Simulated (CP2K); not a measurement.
# C2H5AlN2 (SMILES C#[C][Al]([NH2])[NH2]): AM1

Aim: the vertical singlet–triplet gap of C2H5AlN2 at AM1, from 2 runs. 

Program for the calculation: CP2K 2026.2.

4 further runs of the same task are left out: 2 that didn't finish, 2 set aside as unsound or not needed.

## 1. The structure to begin with

The species is C2H5AlN2 (10 atoms), meant as a singlet with charge 0. SMILES: `C#[C][Al]([NH2])[NH2]`. The shape is that of a PBE0-D4/def2-TZVP optimisation.

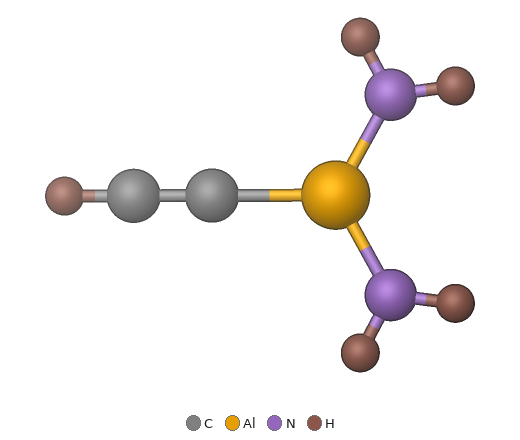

Viewed from a chosen angle; carbon grey, aluminium amber, nitrogen purple, hydrogen brown.

## 2. The energy at AM1

File run.inp:

```
&GLOBAL
 PROJECT run
 RUN_TYPE ENERGY
 PRINT_LEVEL MEDIUM
&END

&FORCE_EVAL
 METHOD Quickstep
 &DFT
  CHARGE 0
  MULTIPLICITY 1
  &QS
   METHOD AM1
   EPS_DEFAULT 1.0E-10
   &SE
    &COULOMB
     CUTOFF [angstrom] 50
     RC_RANGE [angstrom] 0
    &END
    &EXCHANGE
     CUTOFF [angstrom] 50
     RC_RANGE [angstrom] 0
    &END
   &END
  &END
  # cluster boundary conditions
  &POISSON
   PERIODIC NONE
   POISSON_SOLVER ANALYTIC
  &END
  # SCF settings
  &SCF
   SCF_GUESS ATOMIC
   EPS_SCF 1.0E-07
   MAX_SCF 50
   &OT ON
    MINIMIZER DIIS
    PRECONDITIONER FULL_ALL
   &END
   &OUTER_SCF
    EPS_SCF 1.0E-07
    MAX_SCF 8
   &END
  &END
  # extra output
  &PRINT
   &MOMENTS
    PERIODIC F
    REFERENCE COM
    MAX_MOMENT 1
   &END
   &MO_CUBES
    NLUMO 1
    NHOMO -1
    WRITE_CUBE F
   &END
   &HIRSHFELD OFF
   &END
  &END
 &END
 &SUBSYS
  &CELL
   ABC [angstrom] 15.9 14.3 12
   PERIODIC NONE
  &END
  &COORD
   C     -2.368100     1.221100     0.873300
   C     -1.345900     0.693600     0.497800
   Al     0.265700    -0.138000    -0.094200
   N      0.247600    -1.861100    -0.467000
   N      1.722400     0.842900    -0.249900
   H     -3.269100     1.686000     1.204200
   H      1.027400    -2.410800    -0.785900
   H     -0.574800    -2.435200    -0.383700
   H      1.750000     1.827100    -0.041300
   H      2.627700     0.523400    -0.550300
  &END
  &TOPOLOGY
   &CENTER_COORDINATES
   &END
  &END
 &END
&END
```

Launch:

```bash
OMP_NUM_THREADS=1 cp2k.psmp run.inp > run.out
```

What it wrote:

```text
CP2K| version string:                                       CP2K version 2026.2
[...]
 GLOBAL| Method name                                                        CP2K
[...]
 GLOBAL| Run type                                                         ENERGY
[...]
                             - Atoms:                                         10
[...]
                             - Spherical basis functions:                     25
[...]
 Number of electrons:                                                         26
[...]
     1 OT DIIS     0.15E+00    0.0     0.40931914       -22.6974861589 -2.27E+01
[...]
    12 OT DIIS     0.15E+00    0.0     0.00000006       -28.9960164568 -7.60E-13
  *** SCF run converged in    12 steps ***
  Core-core repulsion energy [eV]:                           1482.52999040921986
  Core Hamiltonian energy [eV]:                             -1269.36485430066136
  Two-electron integral energy [eV]:                        -2004.37374044928583
  Electronic energy [eV]:                                   -2271.55172452530451
  Total energy [eV]:                                         -789.02173411608453
  Atomic reference energy [eV]:                               789.21508742755020
  Heat of formation [kcal/mol]:                                 4.45883364078240
[...]
 SE_DIPOLE| Moment [Debye]         -1.29374975       0.66757627       0.47586163
 SE_DIPOLE| Derivative [a.u.]       0.00000000       0.00000000       0.00000000
 *** WARNING in qs_scf_post_se.F:140 :: Printing of MO cube files not ***
 *** implemented for Semi-Empirical method.                           ***
 ENERGY| Total FORCE_EVAL ( QS ) energy [hartree]            -28.996016456766057
[...]
```

Wall time 2.3 s (1 thread of AMD EPYC 7R43 (Zen 3), shared host); peak memory 0.18 GiB.

## 3. The triplet, same level

File qs.inp:

```
&global
  project_name qs
  run_type ENERGY
  print_level MEDIUM
&end

&force_eval
  method Quickstep
  &dft
    charge 0
    multiplicity 3
    uks T
    &qs
      method AM1
      eps_default 1.0E-10
      &se
        &coulomb
          cutoff [angstrom] 50
          rc_range [angstrom] 0
        &end
        &exchange
          cutoff [angstrom] 50
          rc_range [angstrom] 0
        &end
      &end
    &end
    &poisson
      periodic NONE
      poisson_solver ANALYTIC
    &end
    # self-consistent field
    &scf
      scf_guess ATOMIC
      eps_scf 1.0E-07
      max_scf 40
      &ot ON
        minimizer CG
        preconditioner FULL_SINGLE_INVERSE
        linesearch 3PNT
      &end
      &outer_scf
        eps_scf 1.0E-07
        max_scf 10
      &end
    &end
    # extra output
    &print
      &moments
        periodic F
        reference COM
        max_moment 1
      &end
      &mo_cubes
        nlumo 1
        nhomo -1
        write_cube F
      &end
      &hirshfeld OFF
      &end
    &end
  &end
  &subsys
    &cell
      abc [angstrom] 15.9 14.3 12
      periodic NONE
    &end
    &coord
      C     -2.368100     1.221100     0.873300
      C     -1.345900     0.693600     0.497800
      Al     0.265700    -0.138000    -0.094200
      N      0.247600    -1.861100    -0.467000
      N      1.722400     0.842900    -0.249900
      H     -3.269100     1.686000     1.204200
      H      1.027400    -2.410800    -0.785900
      H     -0.574800    -2.435200    -0.383700
      H      1.750000     1.827100    -0.041300
      H      2.627700     0.523400    -0.550300
    &end
    &topology
      &center_coordinates
      &end
    &end
  &end
&end
```

Launch:

```bash
OMP_NUM_THREADS=1 cp2k.psmp qs.inp > qs.out
```

What it wrote:

```text
CP2K| version string:                                       CP2K version 2026.2
[...]
 GLOBAL| Method name                                                        CP2K
[...]
 GLOBAL| Run type                                                         ENERGY
[...]
                             - Atoms:                                         10
[...]
                             - Spherical basis functions:                     25
[...]
 Number of electrons:                                                         14
[...]
     1 OT CG       0.64E-01    0.0     0.14632770       -22.7853737759 -2.28E+01
[...]
    35 OT CG       0.36E+00    0.0     0.00000009       -28.8899618781 -2.31E-12
  *** SCF run converged in    35 steps ***
  Core-core repulsion energy [eV]:                           1482.52999040921986
  Core Hamiltonian energy [eV]:                             -1241.89479051172043
  Two-electron integral energy [eV]:                        -2053.54208432616542
  Electronic energy [eV]:                                   -2268.66583267480291
  Total energy [eV]:                                         -786.13584226558316
  Atomic reference energy [eV]:                               789.21508742755020
  Heat of formation [kcal/mol]:                                71.00908596972053
[...]
 SE_DIPOLE| Moment [Debye]         -3.11210926       0.33340444       0.86533580
 SE_DIPOLE| Derivative [a.u.]       0.00000000       0.00000000       0.00000000
 *** WARNING in qs_scf_post_se.F:140 :: Printing of MO cube files not ***
 *** implemented for Semi-Empirical method.                           ***
 ENERGY| Total FORCE_EVAL ( QS ) energy [hartree]            -28.889961878075233
[...]
```

Run time: 4.5 s. Hardware: 1 thread of AMD EPYC 7R43 (Zen 3), shared host; peak memory 0.18 GiB.

## 4. Results

At AM1:

| quantity | value |
| --- | --- |
| singlet: total energy | -28.99602 Eh |
| singlet: dipole moment | 1.53 D |
| singlet: heat of formation | 4.5 kcal/mol |
| triplet: total energy | -28.88996 Eh |
| triplet: dipole moment | 3.25 D |
| triplet: heat of formation | 71.0 kcal/mol |
| vertical energy of the triplet above the singlet | 2.886 eV |

At this shape the triplet lies 2.89 eV (67 kcal/mol) above the singlet.
